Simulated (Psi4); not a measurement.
# A workflow on C2H2FSi− (SMILES C#C[SiH-]F), part 2 of 2

Psi4 1.11. Earlier steps stand in the parts before.

## 3. Vibrational wavenumbers at MP2/6-311G(d,p) (density fitting, density fitting for correlation) (run 2)

run.py reads:

```python
import psi4

psi4.set_memory('1600 MB')
psi4.set_num_threads(1)
psi4.core.set_output_file('output.dat', False)

m = psi4.geometry("""
-1 1
C      2.10129041    -0.84094702    -2.42761966
C      0.78702558    -0.08655891    -0.64950643
Si    -0.70302158     1.06741180     2.46004925
F     -2.61961583    -1.43371442     3.05852362
H      3.13713056    -1.48056073    -4.03118456
H     -2.61628991     2.76758895     1.08519979
units bohr
""")

psi4.set_options(dict(reference='rhf', t=600.0, freeze_core=True, rotational_symmetry_number=1))

e_tot, wfn = psi4.frequencies("mp2/6-311G**", molecule=m, return_wfn=True)
print('E =', round(e_tot, 9))
print('wavenumbers / cm^-1:', wfn.frequencies().np.round(1))
for k, v in sorted(psi4.core.scalar_variables().items()):
    print(f'{k:45s} {v:18.10f}')
```

Run with:

```
$ python run.py
```

output.dat, shortened:

```text
[...]
  Running in c1 symmetry.
[...]
  Nuclear repulsion =  125.813898914263277
[...]
  Multiplicity = 1
[...]
  Nalpha       = 19
  Nbeta        = 19
[...]
    Number of basis functions: 92
[...]
   @DF-RHF iter   1:  -465.18344560126377   -1.35371e+00   5.07663e-03 ADIIS/DIIS
[...]
   @DF-RHF iter  18:  -465.29773400840941   -1.53477e-12   3.87654e-11 DIIS
[...]
  @DF-RHF Final Energy:  -465.29773400840941
   => Energetics <=
    Nuclear Repulsion Energy =            125.8170805203557165
    One-Electron Energy =                -902.3061858134956310
    Two-Electron Energy =                 311.1913712847305078
    Total Energy =                       -465.2977340084094067
[...]
  -Total Gradient:
     Atom            X                  Y                   Z
    ------   -----------------  -----------------  -----------------
       1        0.000701376415    -0.000154301674    -0.000982220559
       2       -0.000096491376    -0.000003486213    -0.000025490784
       3        0.000160473160    -0.000177969676     0.000213878051
       4        0.000004855459    -0.000001260255    -0.000002379378
       5       -0.000647494418     0.000222857577     0.000965695827
       6       -0.000122719240     0.000114160240    -0.000169483157
[...]
  ==> Harmonic Vibrational Analysis <==
[...]
  Freq [cm^-1]                 141.8498            258.6890            356.4155
[...]
  IR activ [km/mol]             0.6311              2.1326              4.5153
[...]
  Freq [cm^-1]                 516.8680            542.9746            604.5825
[...]
  IR activ [km/mol]            79.0532             61.9491             44.4799
[...]
  Freq [cm^-1]                 710.4342            827.1869            844.5975
[...]
  IR activ [km/mol]            126.8528            134.6102            134.6068
[...]
  Freq [cm^-1]                1957.7900           1961.1041           3482.6406
[...]
  IR activ [km/mol]            263.9121            417.3261            28.4290
[...]
  Total E_0, Enthalpy at 0 [K]                                                         -465.83762501 [Eh]
[...]
  Total H, Enthalpy at  600.00 [K]                                                     -465.82105285 [Eh]
[...]
  Total G, Gibbs energy at  600.00 [K]                                                 -465.90400819 [Eh]
[...]
```

Wall time 1.8 min (1 thread of AMD EPYC 7R43 (Zen 3), shared host); peak memory 0.26 GiB.

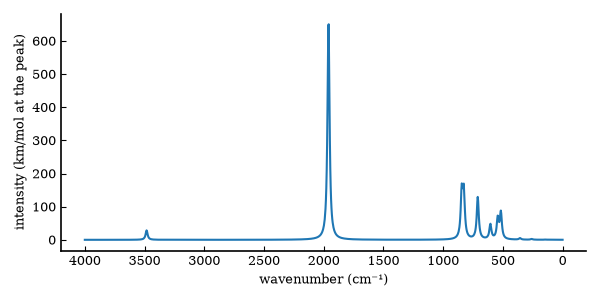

Harmonic infrared spectrum, unscaled, lines broadened by 10 cm⁻¹.

## 4. A single-point energy at CCSD(T)/cc-pVDZ (run 3)

calc.py reads:

```python
import psi4

psi4.set_memory(1600000000)
psi4.set_num_threads(1)
psi4.set_output_file('psi4.out', False)

geom = psi4.geometry("""
-1 1
C      1.111955    -0.445010    -1.284641
C      0.416476    -0.045805    -0.343704
Si    -0.372023     0.564850     1.301802
F     -1.386241    -0.758689     1.618501
H      1.660098    -0.783479    -2.133211
H     -1.384481     1.464545     0.574263
symmetry c1
""")

psi4.set_options(dict(basis='cc-pVDZ', reference='rhf', scf_type='pk', freeze_core=True))

result, w = psi4.energy("ccsd(t)", return_wfn=True)
print('E =', round(result, 9))
```

Run with:

```
$ python calc.py
```

psi4.out, shortened:

```text
[...]
  Running in c1 symmetry.
[...]
  Nuclear repulsion =  125.813898779061248
[...]
  Multiplicity = 1
[...]
  Nalpha       = 19
  Nbeta        = 19
[...]
    Number of basis functions: 70
[...]
   @RHF iter   1:  -465.15012050524399   -1.34113e+00   5.87463e-03 DIIS/ADIIS
[...]
   @RHF iter  13:  -465.25289067248099   -1.56888e-11   8.40332e-09 DIIS
[...]
    Orbital Energies [Eh]
    ---------------------
    Doubly Occupied:
       1A    -68.581446     2A    -26.035115     3A    -11.051538
       4A    -11.046201     5A     -5.921366     6A     -4.026579
       7A     -4.025563     8A     -4.023868     9A     -1.324149
      10A     -0.823726    11A     -0.569469    12A     -0.510279
      13A     -0.420263    14A     -0.411529    15A     -0.386402
      16A     -0.269728    17A     -0.215471    18A     -0.206250
      19A     -0.081238
[...]
  @RHF Final Energy:  -465.25289067248099
   => Energetics <=
    Nuclear Repulsion Energy =            125.8138987790612475
    One-Electron Energy =                -902.2732187604576666
    Two-Electron Energy =                 311.2064293089154603
    Total Energy =                       -465.2528906724809872
[...]
 Multipole Moments:
 ------------------------------------------------------------------------------------
     Multipole            Electronic (a.u.)      Nuclear  (a.u.)        Total (a.u.)
 ------------------------------------------------------------------------------------
 L = 1.  Multiply by 2.5417464519 to convert [e a0] to [Debye]
 Dipole X            :         -1.5183641            1.7947378            0.2763737
 Dipole Y            :         -1.8591661            1.4163293           -0.4428367
 Dipole Z            :          2.9075769           -3.5615015           -0.6539246
 Magnitude           :                                                    0.8367223
[...]
      * MP2 total energy                      = -465.788653831661122
[...]
      * CCSD total energy                     = -465.817453668750318
[...]
      * CCSD(T) total energy                  = -465.836141460609838
```

Standard output:

```text
E = -465.836141461
```

Wall time 20 s (1 thread of AMD EPYC 7R43 (Zen 3), shared host); peak memory 0.36 GiB.

## 5. Summary of results

What follows sums up all 2 parts.

```
                                                                     quantity             value
                                 run 1, MP2/6-311G**: total energy at the end     -465.86543 Eh
             run 1, MP2/6-311G**: correlation energy (8 core orbitals frozen)        -567.7 mEh
                                      run 2, MP2/6-311G**: correlation energy        -567.7 mEh
                              run 2, MP2/6-311G**: lowest harmonic wavenumber          142 cm⁻¹
                             run 2, MP2/6-311G**: highest harmonic wavenumber         3483 cm⁻¹
                                       run 2, MP2/6-311G**: zero-point energy       73.0 kJ/mol
  run 2, MP2/6-311G**: ideal-gas entropy at 600 K (symmetry number 1 as used)  86.8 cal/(mol K)
                                         run 3, CCSD(T)/cc-pVDZ: total energy     -465.83614 Eh
                  run 3, CCSD(T)/cc-pVDZ: HOMO energy (Hartree–Fock orbitals)          -2.21 eV
                  run 3, CCSD(T)/cc-pVDZ: LUMO energy (Hartree–Fock orbitals)           8.65 eV
run 3, CCSD(T)/cc-pVDZ: HOMO–LUMO gap (to an unbound level, set by the basis)          10.86 eV
          run 3, CCSD(T)/cc-pVDZ: correlation energy (8 core orbitals frozen)        -583.3 mEh
                                       run 3, CCSD(T)/cc-pVDZ: (T) correction        -18.69 mEh
                                        run 3, CCSD(T)/cc-pVDZ: T1 diagnostic             0.014
```

**Reading.** The optimisation (run 1, MP2/6-311G**) took 38 steps and changed the energy by -0.120 eV. All 12 modes (run 2, MP2/6-311G**) are real, so the shape is a minimum at this level. The triples (run 3, CCSD(T)/cc-pVDZ) make up 3.2 % of the correlation energy.
